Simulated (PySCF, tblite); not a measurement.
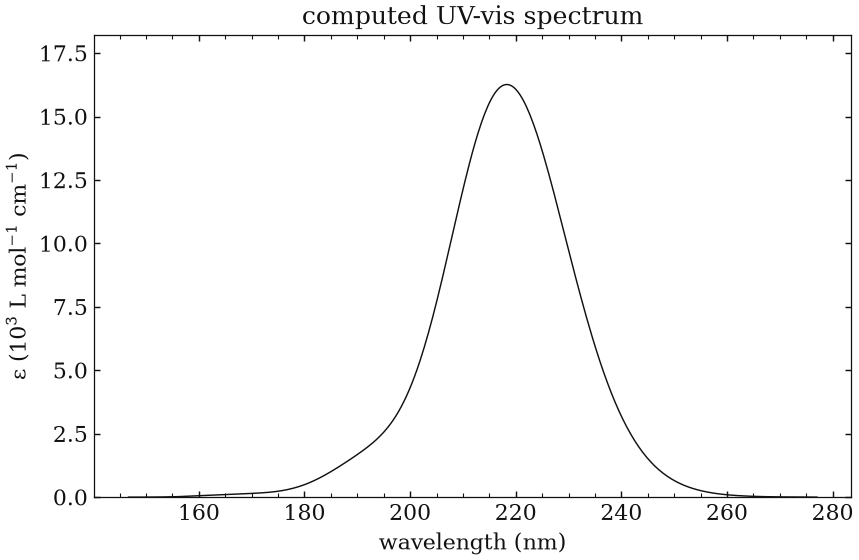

Vertical TDDFT excitations, ωB97X-D/def2-SVPD, PySCF, at a GFN2-xTB geometry (a minimum by its frequencies), gas phase. The lowest 8 singlet states are shown; each is broadened by a Gaussian of 1/e half-width 0.40 eV.

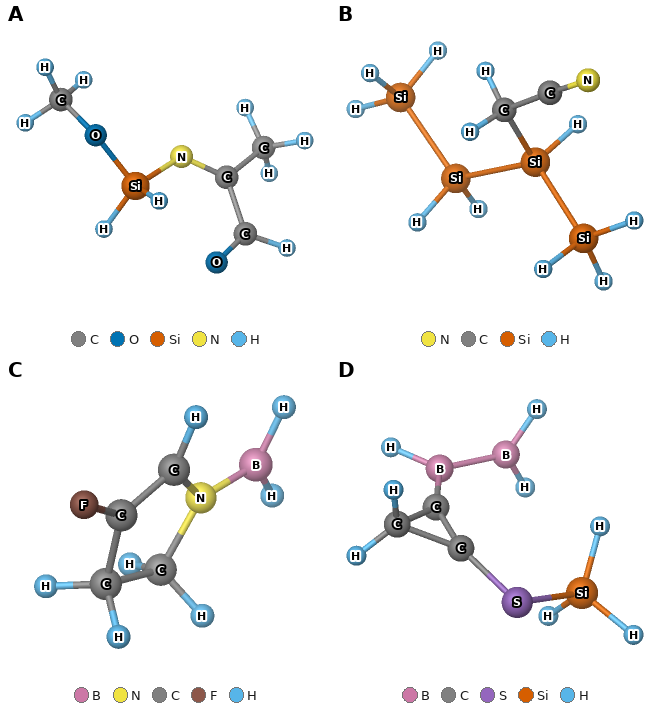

Whose absorption spectrum is this? The candidates are drawn in the second picture.

Structure C, C₄H₇BFN, SMILES BN1C=C(F)CC1. Its lowest singlet lies at 5.68 eV (f = 0.399) and the brightest of those computed is S1 at 5.68 eV (218 nm), f = 0.399, mainly HOMO → LUMO (98 %).

Note: the tight-binding geometry is rougher than a DFT one and adds to the error; core orbitals are frozen in the response.
